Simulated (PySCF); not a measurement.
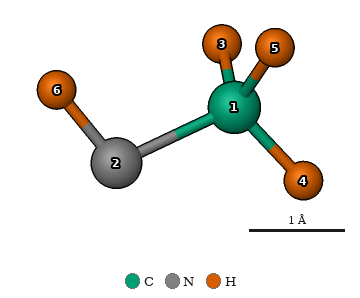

**Figure 1.** The structure (ball-and-stick view, seen at a tilt; atoms are numbered from 1 in the order of the input). Bond lengths as drawn: C–H 1.09 to 1.10 Å, C–N 1.43 Å and H–N 1.02 Å.

**CH$_{4}$N: single-point calculation**

System: CH$_{4}$N, multiplicity 4, SMILES C[NH].
Method: PBE0/def2-TZVP, UKS (PySCF 2.14.0).

The geometry is that of the parent species in another charge or spin state. The geometry comes from this level: PBE0-D4/def2-TZVP.

## Input (run.py)
```python
from pyscf import gto, dft

mol = gto.M(
    atom=[
    ('C', (-0.068100, -0.273300, -0.237300)),
    ('N', (-0.284200, 0.423100, 0.992400)),
    ('H', (-0.267300, 0.373500, -1.106000)),
    ('H', (-0.712900, -1.151300, -0.303700)),
    ('H', (0.978900, -0.597100, -0.342200)),
    ('H', (0.353600, 1.225100, 0.996700)),
],
    verbose=3,
    spin=3,
    charge=0,
    basis='def2-tzvp',
    max_memory=1860,
)

myscf = dft.UKS(mol)
myscf.xc = 'pbe0'
myscf.conv_tol = 1e-10
myscf.grids.level = 5
myscf.kernel()
if not myscf.converged:
    myscf = myscf.newton().run(myscf.mo_coeff, myscf.mo_occ)

e_final = myscf.e_tot
print('E = %.10f Eh' % e_final)
```

Machine: 1 thread of AMD EPYC (Zen 5), 16 GiB of memory available, shared host.

Command:
```bash
OMP_NUM_THREADS=1 python run.py
```

## Log
```
WARN: HOMO 0.0249009470699413 >= LUMO -0.315894791418799

WARN: HOMO -0.0699688358102613 >= LUMO -0.315622621339958

WARN: HOMO -0.0556673422630496 >= LUMO -0.258951999398402

WARN: HOMO -0.0534844747735477 >= LUMO -0.24276954218308

WARN: HOMO -0.0544094773429329 >= LUMO -0.243686744817353

WARN: HOMO -0.0535932639595629 >= LUMO -0.240020682823907

WARN: HOMO -0.053471907940736 >= LUMO -0.239291151331873

WARN: HOMO -0.0531488776938822 >= LUMO -0.238787728075323

WARN: HOMO -0.0531589814288758 >= LUMO -0.238741313620032

WARN: HOMO -0.0531458717799218 >= LUMO -0.238715609497486

WARN: HOMO -0.0531484459464195 >= LUMO -0.238711778069565

WARN: HOMO -0.0531467150335274 >= LUMO -0.238711196785289

WARN: HOMO -0.0531467613229069 >= LUMO -0.238711481098093

WARN: HOMO -0.053146920441197 >= LUMO -0.238712283468089

converged SCF energy = -94.854118142762  <S^2> = 3.7577417  2S+1 = 4.003869
E = -94.8541181428 Eh
```

## Summary

| quantity | value |
| --- | --- |
| outcome | converged |
| total energy | −94.854118 hartree |
| basis functions | 86 |
| ⟨S²⟩ | 3.758 |
| dipole moment | 3.75 D |
| wall time | 9.3 s |
| peak memory | 0.42 GiB |
